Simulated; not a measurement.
## What a change does: single-point calculation on Si₂NH₆Br

System: Si₂NH₆Br, SMILES [SiH3]N[SiH2]Br.
Method of run 1: RKS wB97M-V/def2-SVP.

The geometry comes from this level: PBE0-D4/def2-TZVP. Text and figures count atoms from 1; the logs count them from 0 in places.

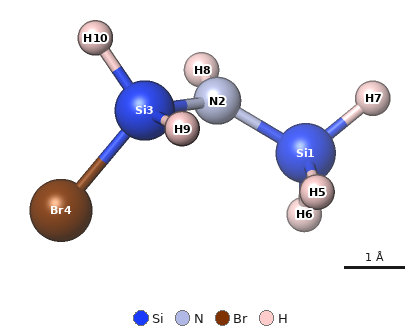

**Figure 1.** The structure as given in the input (ball-and-stick view, seen at a tilt; atoms are numbered from 1 in the order of the input).

**Input, run 1**
```yaml
crystal:
  periodic: [false, false, false]
  atoms:
    - {symbol: Si, position_ang: [-0.565706, 1.362390, 0.546143]}
    - {symbol: N, position_ang: [0.210425, -0.187014, 0.626384]}
    - {symbol: Si, position_ang: [0.688592, -1.171633, -0.685144]}
    - {symbol: Br, position_ang: [-0.974321, -2.416415, -1.510143]}
    - {symbol: H, position_ang: [-0.407217, 1.842148, -0.848293]}
    - {symbol: H, position_ang: [-2.011510, 1.288564, 0.884922]}
    - {symbol: H, position_ang: [0.078545, 2.310546, 1.492057]}
    - {symbol: H, position_ang: [0.199387, -0.643818, 1.528467]}
    - {symbol: H, position_ang: [1.141233, -0.307048, -1.794291]}
    - {symbol: H, position_ang: [1.723672, -2.128919, -0.237304]}
basis:
  gaussian: {orbitals: def2-SVP}
hamiltonian: {xc: {name: wB97M-V}}
output: {orbitals: {seedname: orbitals}}
```

Hardware: 4 threads of Intel Xeon, 15 GiB of memory available, shared host.

**Output (run 1)**
```
Functional definition: wB97M-V
  parameter omega = 0.3/bohr
  parameter cx = 0.15
  parameter cx01 = 1.007
  parameter cx10 = 0.259
  parameter css00 = 0.443
  parameter css04 = -1.437
  parameter css10 = -4.535
  parameter css20 = -3.390
  parameter css43 = 4.278
  parameter cos00 = 1.000
  parameter cos10 = 1.358
  parameter cos20 = 2.924
  parameter cos21 = -8.812
  parameter cos60 = -1.390
  parameter cos61 = 9.142
  parameter b = 6.0
  parameter c = 0.01
  gx(w, u) = 1 - cx + cx01*u + cx10*w
  gss(w, u) = css00 + css04*u^4 + css10*w + css20*w^2 + css43*w^4*u^3
  gos(w, u) = cos00 + cos10*w + (cos20 + cos21*u)*w^2 + (cos60 + cos61*u)*w^6
  exchange = spin_sum(e_x_unif_sr(omega)*gx(b97_w, b97_u_x)) + cx*exact_x_sr(omega) + exact_x_lr(omega)
  correlation = spin_sum(e_c_pw_mod_same_spin*gss(b97_w, b97_u_same))
      + integral(e_c_pw_mod_opposite_spin*gos(b97_w_opposite, b97_u_opposite)) + vv10(b, c)
1085 factors; integrals over basis functions are off by at most 1.1e-3 eV
341 factors; integrals over basis functions are off by at most 5.3e-6 eV
mean field evaluation 1: about -87367.7676 eV, gradient 4.1e1 eV
mean field evaluation 2: about -87367.6215 eV, gradient 4.1e1 eV
mean field evaluation 4: about -87371.1001 eV, gradient 1.0e0 eV
mean field evaluation 8: about -87371.1288 eV, gradient 1.4e-2 eV
mean field -87371.12879294 eV, -3210.8297608623 hartree, gradient 4.0e-5 eV, S^2 0.000000; 0 other end points of the search recorded, 0 dependent functions left out
reference -87371.12883759 eV, -3210.8297625033 hartree; 38, 38 occupied and 74, 74 virtual orbitals, 1085 factors
Total energy: -87371.12883759 eV, -3210.8297625033 hartree
```

For run 2 the input was changed thus:
```diff
-  gaussian: {orbitals: def2-SVP}
+  gaussian: {orbitals: "def2-QZVPP.json"}
```

How does run 2 compare with run 1?

The total energy of run 2 is 417.9 kcal/mol lower, which measures the change of settings and not a stability. The HOMO goes from −10.04 to −10.21 eV. The LUMO goes from 2.18 to 1.11 eV. The basis functions go from 112 to 466. On the same kind of shared host run 2 took about 4.8 times as long.

**Output (run 2)**
```
Functional definition: wB97M-V
  parameter omega = 0.3/bohr
  parameter cx = 0.15
  parameter cx01 = 1.007
  parameter cx10 = 0.259
  parameter css00 = 0.443
  parameter css04 = -1.437
  parameter css10 = -4.535
  parameter css20 = -3.390
  parameter css43 = 4.278
  parameter cos00 = 1.000
  parameter cos10 = 1.358
  parameter cos20 = 2.924
  parameter cos21 = -8.812
  parameter cos60 = -1.390
  parameter cos61 = 9.142
  parameter b = 6.0
  parameter c = 0.01
  gx(w, u) = 1 - cx + cx01*u + cx10*w
  gss(w, u) = css00 + css04*u^4 + css10*w + css20*w^2 + css43*w^4*u^3
  gos(w, u) = cos00 + cos10*w + (cos20 + cos21*u)*w^2 + (cos60 + cos61*u)*w^6
  exchange = spin_sum(e_x_unif_sr(omega)*gx(b97_w, b97_u_x)) + cx*exact_x_sr(omega) + exact_x_lr(omega)
  correlation = spin_sum(e_c_pw_mod_same_spin*gss(b97_w, b97_u_same))
      + integral(e_c_pw_mod_opposite_spin*gos(b97_w_opposite, b97_u_opposite)) + vv10(b, c)
1793 factors; their error is unknown
379 factors; integrals over basis functions are off by at most 2.1e-5 eV
mean field evaluation 1: about -87384.2809 eV, gradient 5.2e1 eV
mean field evaluation 2: about -87383.3960 eV, gradient 5.4e1 eV
mean field evaluation 4: about -87389.1335 eV, gradient 1.3e0 eV
mean field evaluation 8: about -87389.2492 eV, gradient 2.3e-2 eV
mean field evaluation 16: about -87389.2492 eV, gradient 1.1e-5 eV
mean field -87389.24921100 eV, -3211.4956739438 hartree, gradient 1.1e-5 eV, S^2 0.000000; 0 other end points of the search recorded, 0 dependent functions left out
reference -87389.24927893 eV, -3211.4956764401 hartree; 38, 38 occupied and 428, 428 virtual orbitals, 1793 factors
Total energy: -87389.24927893 eV, -3211.4956764401 hartree
```

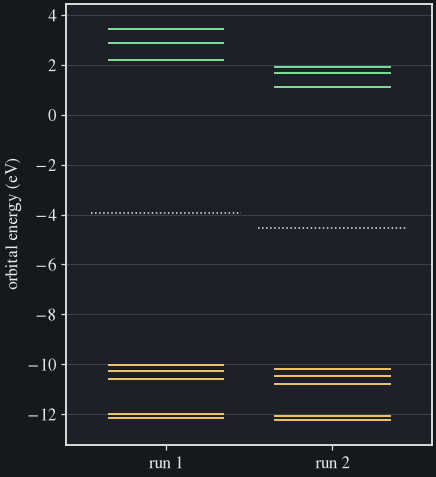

**Figure 2.** The five highest filled and three lowest empty orbital energies of the two runs; the dotted lines part filled from empty levels. The HOMO–LUMO gap is 12.22 eV in run 1 and 11.31 eV in run 2.

**The two runs side by side**

| quantity | run 1 | run 2 |
| --- | --- | --- |
| outcome | converged | converged |
| total energy (hartree) | −3210.829763 | −3211.495676 |
| HOMO (eV) | −10.04 | −10.21 |
| LUMO (eV) | 2.18 | 1.11 |
| basis functions | 112 | 466 |
| wall time (shared host) | 3.1 s | 15 s |
